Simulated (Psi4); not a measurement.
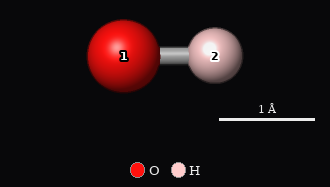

Figure 1. The input geometry (ball-and-stick view, seen on its broad side; atoms are numbered from 1 in the order of the input).

**Property calculation, with input and output: HO (charge −1)**

- system: HO, charge −1
- method: M06-2X/def2-TZVPD, RKS (Psi4 1.11)

The geometry comes from this level: PBE0-D4/def2-TZVPD.

### The input (job.py)
```python
import psi4

psi4.set_memory(1600000000)
psi4.set_num_threads(1)
psi4.core.set_output_file('run.log', False)

geom = psi4.geometry("""
-1 1
O      0.411800    -0.131800     0.212500
H     -0.411800     0.131800    -0.212500
symmetry c1
""")

psi4.set_options({
    'basis': 'def2-TZVPD',
    'puream': True,
    'scf_type': 'pk',
    'dft_radial_points': 150,
    'dft_spherical_points': 974,
})

E, wfn = psi4.energy("m06-2x", molecule=geom, return_wfn=True)
psi4.oeprop(wfn, "DIPOLE", "QUADRUPOLE", "MULLIKEN_CHARGES", "LOWDIN_CHARGES")
print(f'total energy {E:.8f} hartree = {E * 27.211386:.5f} eV')
for k, v in sorted(psi4.core.scalar_variables().items()):
    print(f'{k:45s} {v:18.10f}')
```

Run on 1 thread of Intel Xeon @ 2.50GHz (Skylake/Cascade Lake), 64 GiB of memory available, shared host.

Command:
```bash
python job.py
```

### Log
```
=> Loading Basis Set <=

    Name: DEF2-TZVPD
    Role: ORBITAL
    Keyword: BASIS

         ---------------------------------------------------------
                                   SCF
                              RKS Reference
                        1 Threads,   1525 MiB Core
         ---------------------------------------------------------

  ==> Geometry <==

    Molecular point group: c1
    Full point group: C_inf_v

    Geometry (in Angstrom), charge = -1, multiplicity = 1:

       Center              X                  Y                   Z               Mass
    ------------   -----------------  -----------------  -----------------  -----------------
         O            0.000000000000     0.000000000000     0.057113674019    15.994914619570
         H           -0.000000000000    -0.000000000000    -0.906435452907     1.007825032230

  Running in c1 symmetry.

  Rotational constants: A = ************  B =     19.15140  C =     19.15140 [cm^-1]
  Rotational constants: A = ************  B = 574144.63699  C = 574144.63699 [MHz]
  Nuclear repulsion =    4.393567039872164

  Charge       = -1
  Multiplicity = 1
  Electrons    = 10
  Nalpha       = 5
  Nbeta        = 5

  ==> Algorithm <==

  SCF Algorithm Type is PK.
  DIIS enabled.
  MOM disabled.
  Fractional occupation disabled.
  Guess Type is SAD.
  Energy threshold   = 1.00e-06
  Density threshold  = 1.00e-06
  Integral threshold = 1.00e-12

  ==> Primary Basis <==

  Basis Set: DEF2-TZVPD
    Blend: DEF2-TZVPD
    Number of shells: 19
    Number of basis functions: 49
    Number of Cartesian functions: 55
    Spherical Harmonics?: true
    Max angular momentum: 3

  ==> DFT Potential <==

   => LibXC <=

    Version 7.1.2

   => Composite Functional: M06-2X <=

    Deriv               =              1
    GGA                 =           TRUE
    Meta                =           TRUE

    Exchange Hybrid     =           TRUE
    MP2 Hybrid          =          FALSE

   => Exchange Functionals <=

    1.0000   XC_HYB_MGGA_X_M06_2X

   => Exact (HF) Exchange <=

    0.5400               HF

   => Correlation Functionals <=

    1.0000   XC_MGGA_C_M06_2X

   => LibXC Density Thresholds  <==

    XC_MGGA_C_M06_2X:  1.00E-12
    XC_HYB_MGGA_X_M06_2X:  1.00E-15

   => Molecular Quadrature <=

    Radial Scheme          =       TREUTLER
    Pruning Scheme         =           NONE
    Nuclear Scheme         =       TREUTLER

    Blocking Scheme        =         OCTREE
    BS radius alpha        =              1
    Pruning alpha          =              1
    Radial Points          =            150
    Spherical Points       =            974
    Total Points           =         285443
    Total Blocks           =           2106
    Max Points             =            256
    Max Functions          =             49
    Weights Tolerance      =       1.00E-15

  ==> Integral Setup <==

  Using in-core PK algorithm.
   Calculation information:
      Number of atoms:                   2
      Number of AO shells:              19
      Number of primitives:             30
      Number of atomic orbitals:        55
      Number of basis functions:        49

      Integral cutoff                 1.00e-12
      Number of threads:                 1

  Performing in-core PK
  Using 1501850 doubles for integral storage.
  We computed 18145 shell quartets total.
  Whereas there are 18145 unique shell quartets.

  ==> DiskJK: Disk-Based J/K Matrices <==

    J tasked:                  Yes
    K tasked:                  Yes
    wK tasked:                  No
    Memory [MiB]:              167
    Schwarz Cutoff:          1E-12

  Cached 100.0% of DFT collocation blocks in 0.954 [GiB].

  Minimum eigenvalue in the overlap matrix is 2.3827020605E-03.
  Reciprocal condition number of the overlap matrix is 4.9435437477E-04.
    Using symmetric orthogonalization.

  ==> Pre-Iterations <==

  SCF Guess: Superposition of Atomic Densities via on-the-fly atomic UHF (no occupation information).

   -------------------------
    Irrep   Nso     Nmo
   -------------------------
     A         49      49
   -------------------------
    Total      49      49
   -------------------------

  ==> Iterations <==

                        Total Energy        Delta E     RMS |[F,P]|

   @RKS iter SAD:   -75.21666431113270   -7.52167e+01   0.00000e+00
   @RKS iter   1:   -75.51337205127209   -2.96708e-01   1.66702e-02 DIIS/ADIIS
   @RKS iter   2:   -73.42082200035192    2.09255e+00   4.10011e-02 DIIS/ADIIS
   @RKS iter   3:   -75.78911769544074   -2.36830e+00   3.32864e-03 DIIS/ADIIS
   @RKS iter   4:   -75.79532696426236   -6.20927e-03   8.72794e-04 DIIS/ADIIS
   @RKS iter   5:   -75.79593044759058   -6.03483e-04   2.89556e-04 DIIS/ADIIS
   @RKS iter   6:   -75.79600034734430   -6.98998e-05   8.25972e-05 DIIS
   @RKS iter   7:   -75.79600666293400   -6.31559e-06   6.28922e-06 DIIS
   @RKS iter   8:   -75.79600670779254   -4.48585e-08   6.72298e-07 DIIS
  Energy and wave function converged.

  ==> Post-Iterations <==

   Electrons on quadrature grid:
      Ntotal   =    9.9999999996 ; deviation = -4.300e-10

    Orbital Energies [Eh]
    ---------------------

    Doubly Occupied:

       1A    -19.265417     2A     -0.706040     3A     -0.164095
       4A     -0.027403     5A     -0.027403

    Virtual:

       6A      0.227406     7A      0.284602     8A      0.284602
       9A      0.287149    10A      0.413185    11A      0.434789
      12A      0.434789    13A      0.506232    14A      0.653348
      15A      0.653348    16A      0.706439    17A      0.757282
      18A      0.757282    19A      0.975135    20A      0.989723
      21A      0.989723    22A      1.002460    23A      1.266753
      24A      1.905401    25A      1.905401    26A      2.090731
      27A      2.091678    28A      2.091678    29A      2.486380
      30A      2.486380    31A      2.764423    32A      3.097691
      33A      3.138502    34A      3.138502    35A      3.377935
      36A      4.163971    37A      5.511628    38A      5.511628
      39A      5.550821    40A      5.550821    41A      5.808459
      42A      5.808459    43A      6.536129    44A      6.722387
      45A      6.722389    46A      6.831032    47A      6.831032
      48A      7.318245    49A     43.945510

    Final Occupation by Irrep:
              A
    DOCC [     5 ]
    NA   [     5 ]
    NB   [     5 ]

  @RKS Final Energy:   -75.79600670779254

   => Energetics <=

    Nuclear Repulsion Energy =              4.3935670398721642
    One-Electron Energy =                -116.3683460526882811
    Two-Electron Energy =                  40.5696517460412096
    DFT Exchange-Correlation Energy =      -4.3908794410176410
    Empirical Dispersion Energy =           0.0000000000000000
    VV10 Nonlocal Energy =                  0.0000000000000000
    Total Energy =                        -75.7960067077925572

Computation Completed

Properties will be evaluated at   0.000000,   0.000000,   0.000000 [a0]

Properties computed using the SCF density matrix

 Multipole Moments:

 ------------------------------------------------------------------------------------
     Multipole            Electronic (a.u.)      Nuclear  (a.u.)        Total (a.u.)
 ------------------------------------------------------------------------------------

 L = 1.  Multiply by 2.5417464519 to convert [e a0] to [Debye]
 Dipole X            :          0.0000000           -0.0000000            0.0000000
 Dipole Y            :         -0.0000000           -0.0000000           -0.0000000
 Dipole Z            :          0.3981549           -0.8494811           -0.4513263
 Magnitude           :                                                    0.4513263

 ------------------------------------------------------------------------------------

	total time  =         11 seconds =       0.18 minutes

Properties will be evaluated at   0.000000,   0.000000,   0.000000 [a0]
OEProp: No title given, name of density matrix used for the following properties is 'SCF density'

 Multipole Moments:

 ------------------------------------------------------------------------------------
     Multipole            Electronic (a.u.)      Nuclear  (a.u.)        Total (a.u.)
 ------------------------------------------------------------------------------------

 L = 1.  Multiply by 2.5417464519 to convert [e a0] to [Debye]
 Dipole X            :          0.0000000           -0.0000000            0.0000000
 Dipole Y            :         -0.0000000           -0.0000000           -0.0000000
 Dipole Z            :          0.3981549           -0.8494811           -0.4513263
 Magnitude           :                                                    0.4513263

 L = 2.  Multiply by 1.3450342976 to convert [e a0^2] to [Debye ang]
 Quadrupole XX       :         -7.9364062            0.0000000           -7.9364062
 Quadrupole XY       :         -0.0000000            0.0000000           -0.0000000
 Quadrupole XZ       :          0.0000000            0.0000000            0.0000000
 Quadrupole YY       :         -7.9364062            0.0000000           -7.9364062
 Quadrupole YZ       :          0.0000000            0.0000000            0.0000000
 Quadrupole ZZ       :         -8.9541454            3.0272667           -5.9268787
 Traceless XX        :          0.3392464           -1.0090889           -0.6698425
 Traceless YY        :          0.3392464           -1.0090889           -0.6698425
 Traceless ZZ        :         -0.6784928            2.0181778            1.3396850

 ------------------------------------------------------------------------------------
  Mulliken Charges: (a.u.)
   Center  Symbol    Alpha    Beta     Spin     Total
       1     O     4.59113  4.59113  0.00000 -1.18226
       2     H     0.40887  0.40887  0.00000  0.18226

   Total alpha =  5.00000, Total beta =  5.00000, Total charge = -1.00000

  Lowdin Charges: (a.u.)
   Center  Symbol    Alpha    Beta     Spin     Total
       1     O     4.37549  4.37549  0.00000 -0.75098
       2     H     0.62451  0.62451  0.00000 -0.24902

  Total alpha =  5.00000, Total beta =  5.00000, Total charge = -1.00000
```

### Standard output
```
total energy -75.79600671 hartree = -2062.51440 eV
CURRENT ENERGY                                    -75.7960067078
CURRENT REFERENCE ENERGY                          -75.7960067078
DD SOLVATION ENERGY                                 0.0000000000
DFT FUNCTIONAL TOTAL ENERGY                       -75.7960067078
DFT TOTAL ENERGY                                  -75.7960067078
DFT VV10 ENERGY                                     0.0000000000
DFT XC ENERGY                                      -4.3908794410
GRID ELECTRONS ALPHA                                4.9999999998
GRID ELECTRONS BETA                                 4.9999999998
GRID ELECTRONS TOTAL                                9.9999999996
NUCLEAR REPULSION ENERGY                            4.3935670399
ONE-ELECTRON ENERGY                              -116.3683460527
PCM POLARIZATION ENERGY                             0.0000000000
PE ENERGY                                           0.0000000000
SCF ITERATION ENERGY                              -75.7960067078
SCF ITERATIONS                                      8.0000000000
SCF TOTAL ENERGY                                  -75.7960067078
TWO-ELECTRON ENERGY                                40.5696517460
XC GRID RADIAL POINTS                             150.0000000000
XC GRID SPHERICAL POINTS                          974.0000000000
XC GRID TOTAL POINTS                           285443.0000000000
```

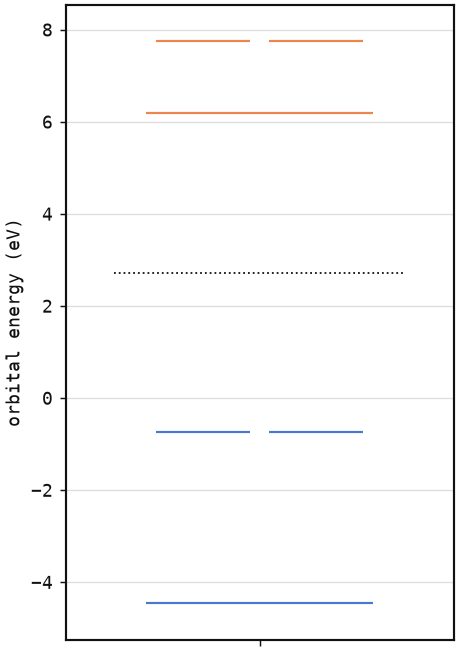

Figure 2. Orbital energies near the frontier; the dotted line parts filled from empty levels, and levels within 0.02 eV of each other stand side by side. Highest filled −0.75 eV, lowest empty 6.19 eV, 6.94 eV apart.

### Results in brief

| quantity | value |
| --- | --- |
| outcome | converged |
| total energy | −75.796007 hartree |
| basis functions | 49 |
| HOMO | −0.75 eV |
| LUMO | 6.19 eV |
| wall time | 13 s |
| peak memory | 1.2 GiB |
